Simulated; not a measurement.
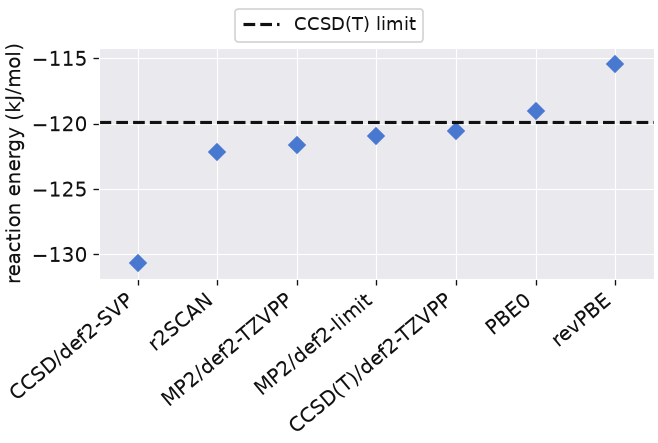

Electronic reaction energy of CH₅B₂F (BCBF) + CH₇NSn (N[CH2][SnH3]) → CH₇BFNSn (FBN[CH2][SnH3]) + CH₅B (BC) (SMILES in brackets) at several levels (functionals in def2-TZVPP unless a basis is named), isolated molecules at PBE0-D4 triple-zeta geometries, minima by their frequencies, no zero-point or thermal terms. The line is frozen-core CCSD(T) at the basis limit (MP2 extrapolated from triple and quadruple zeta, plus CCSD(T) less MP2 in a smaller set). The distance of CCSD/def2-SVP, MP2/def2-TZVPP and CCSD(T)/def2-TZVPP to the limit includes basis error. Core potentials past Kr.

Which level comes closest to the line (CCSD(T) limit), and which misses most?

Answer. Closest CCSD(T)/def2-TZVPP (−120.6 kJ/mol), against −119.9 kJ/mol; farthest CCSD/def2-SVP (−130.7 kJ/mol).

Give the values.

Answer.
```csv
level,kJ/mol,less CCSD(T) limit
CCSD/def2-SVP,−130.7,−10.8
r2SCAN,−122.1,−2.3
MP2/def2-TZVPP,−121.7,−1.8
MP2/def2-limit,−121.0,−1.1
CCSD(T)/def2-TZVPP,−120.6,−0.7
PBE0,−119.0,0.9
revPBE,−115.4,4.5
CCSD(T) limit,−119.9,0.0
```

Known limits of this run: outer-core shells are correlated without core-valence functions, which makes the correlated values less sure; spin-orbit coupling is left out, and with Sn it can shift these values; one conformer of each flexible molecule.
